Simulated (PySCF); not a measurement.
**Excited-state calculation, with input and output: CO**

- system: CO
- method: TDDFT B3LYP/def2-SVPD, vertical, gas phase, core orbitals frozen in the response (PySCF 2.14.0)

The geometry comes from this level: PBE0-D3(BJ)/def2-SVP.

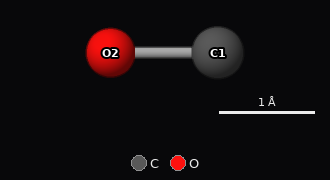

Fig. 1: The input geometry (ball-and-stick view, seen on its broad side; atoms are numbered from 1 in the order of the input).

The input
```
{"job": {"kind": "uv", "xc": "B3LYP", "basis": "def2-SVPD", "dynamic": true, "nstates": 6, "ntriplets": 0}, "charge": 0, "multiplicity": 1}
C     -0.510057    -0.227320     0.054389
O      0.527545     0.198507    -0.066531
```

The first line tells a small driver script what to run in PySCF; the rest is the geometry in Å.

Run as:
```bash
OMP_NUM_THREADS=1 python <driver script> task.json out
```

Log
```
coarse grid: 2176 points
cycle   1  E = -113.1483941044  dE =  1.970e-01  |g| = 5.478e-01  |ddm| = 1.612e+00
cycle   2  E = -112.8226390830  dE =  3.258e-01  |g| = 1.418e+00  |ddm| = 1.024e+00
cycle   3  E = -113.2049885724  dE = -3.823e-01  |g| = 2.193e-02  |ddm| = 7.678e-01
cycle   4  E = -113.2051109978  dE = -1.224e-04  |g| = 8.277e-03  |ddm| = 4.374e-02
cycle   5  E = -113.2051290794  dE = -1.808e-05  |g| = 1.533e-03  |ddm| = 1.063e-02
cycle   6  E = -113.2051295321  dE = -4.528e-07  |g| = 2.215e-04  |ddm| = 1.034e-03
final grid: 22416 points
cycle   7  E = -113.2323298202  dE = -3.733e-06  |g| = 4.384e-03  |ddm| = 1.040e-02
cycle   8  E = -113.2323133751  dE =  1.645e-05  |g| = 1.038e-02  |ddm| = 7.750e-03
cycle   9  E = -113.2323334199  dE = -2.004e-05  |g| = 8.970e-05  |ddm| = 5.558e-03
cycle  10  E = -113.2323334211  dE = -1.248e-09  |g| = 4.674e-05  |ddm| = 1.154e-04
cycle  11  E = -113.2323334216  dE = -4.749e-10  |g| = 6.591e-06  |ddm| = 4.390e-05
```

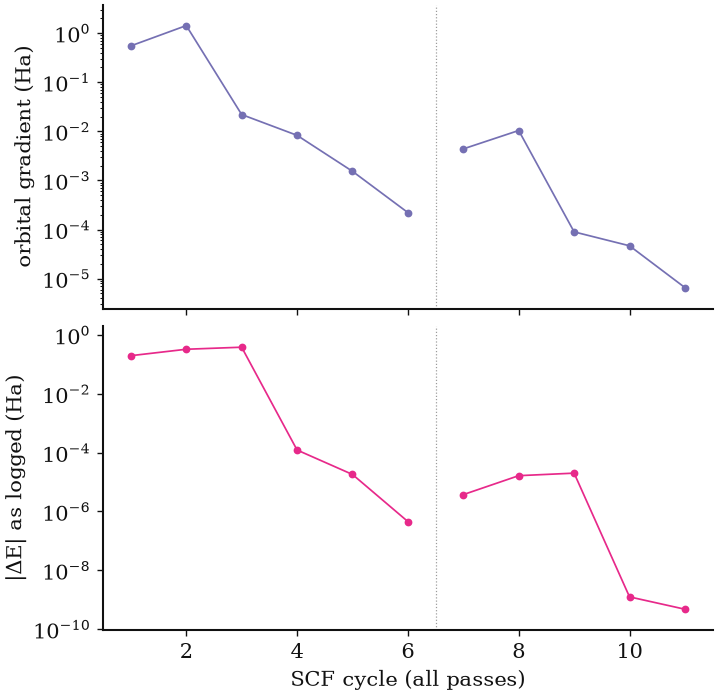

Fig. 2: Convergence of the self-consistent field: orbital gradient and size of the energy change against the SCF cycle. The dotted line marks the change from a coarse to the final integration grid. The first 6 cycles use a coarse grid, the final grid takes over at cycle 7, and the field converges after 11 cycles in all.

```
converged SCF energy = -113.2323334216

Static polarisability (au): isotropic 13.012, principal 11.909 11.909 15.218

Singlet excitations
state   eV       nm        f      main configurations
  1   8.4543    146.7   0.07854   H->L 0.91
  2   8.4543    146.7   0.07854   H->L+1 0.91
  3   9.7990    126.5   0.00000   H-1->L 0.50, H-2->L+1 0.50
  4  10.1314    122.4   0.00000   H-1->L+1 0.28, H-2->L 0.28, H-2->L+1 0.22
  5  10.1314    122.4   0.00000   H-2->L+1 0.28, H-1->L 0.28, H-1->L+1 0.22
  6  11.3248    109.5   0.00010   H->L+2 0.96
```

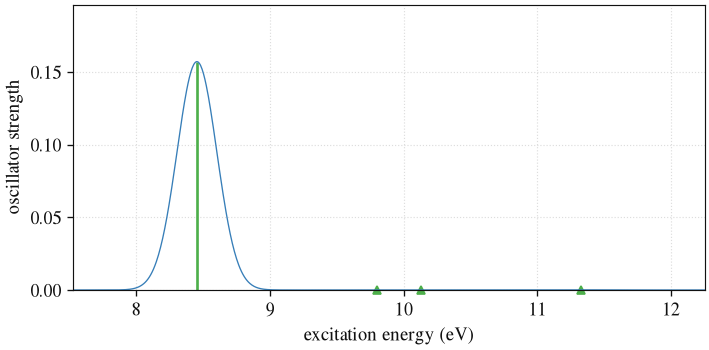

Fig. 3: Computed excitations as sticks (degenerate states added up, dark ones marked on the axis), with a Gaussian envelope of 0.35 eV full width at half maximum, scaled to the tallest. Of the 6 states the lowest lies at 8.45 eV (f = 0.079); the strongest line is at 8.45 eV, or 147 nm (f = 0.157, summed over 2 states that lie within 0.004 eV).

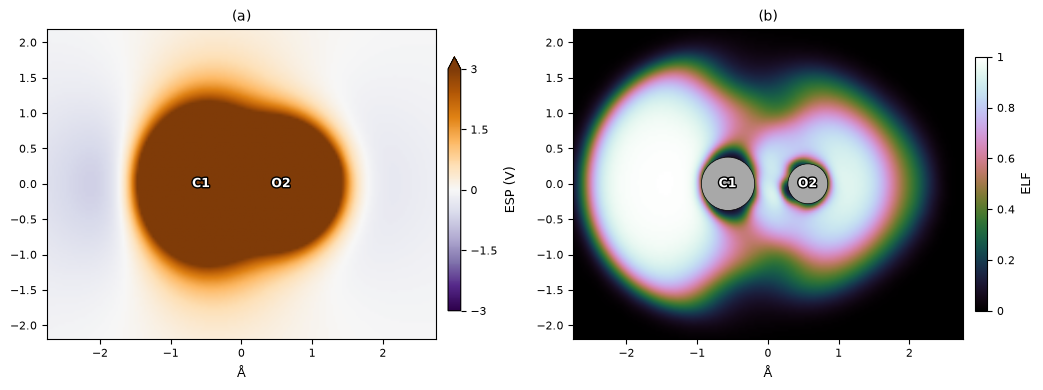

Fig. 4: (a) electrostatic potential; (b) ELF on a plane that holds the molecular axis. Grey discs, where drawn, cover atomic cores. The section cuts through C and O sites. C–O (1.13 Å): the ELF peaks at about 0.90 between the atoms (a multiple bond by its length, whose ELF region spreads away from the axis).

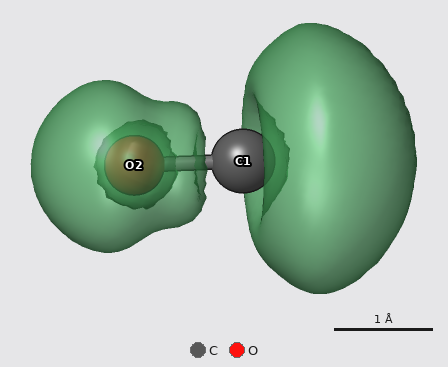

Fig. 5: Isosurface of the electron localisation function at 0.75 (green), seen from the side. Core shells and regions of very low density are left out. Values along the shortest contacts: C–O (1.13 Å): the ELF peaks at about 0.90 between the atoms; a double or triple bond.

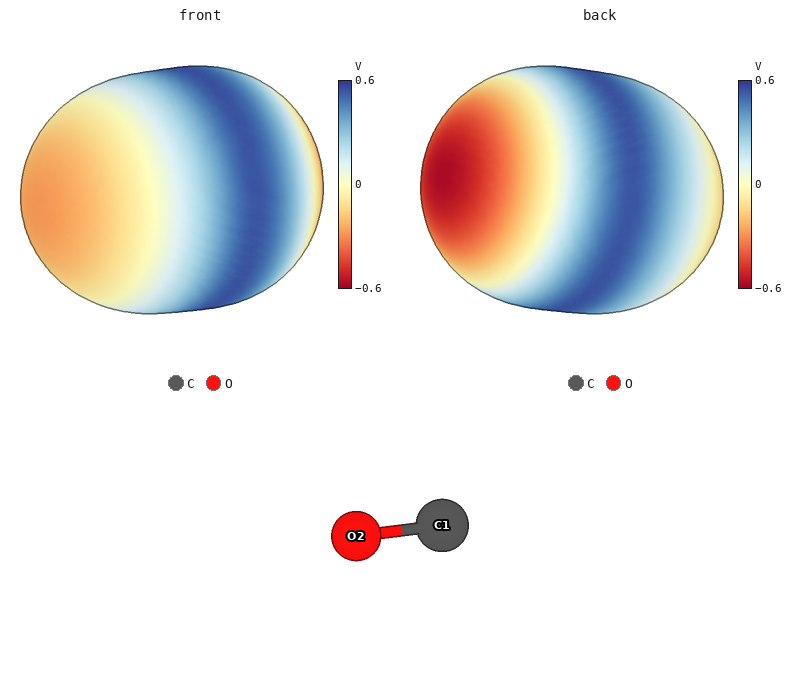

Fig. 6: The molecular electrostatic potential painted on the density surface at 0.001 e/bohr³, seen at a tilt and from behind; red is negative and blue positive. The bare structure is drawn below in the same view. Its dipole moment is 0.11 D.

Results in brief

- outcome: converged
- total energy: −113.232333 hartree
- HOMO: −10.50 eV
- LUMO: −1.10 eV
- dipole moment: 0.11 D
- mean polarisability: 13.01 a.u.
- lowest excitation: 8.45 eV
- hardware: 1 CPU thread, shared host
- wall time: 2.4 s
- peak memory: 0.26 GiB

Hardware used: one thread of Intel Xeon at 2.5 GHz. The machine was shared with other jobs.
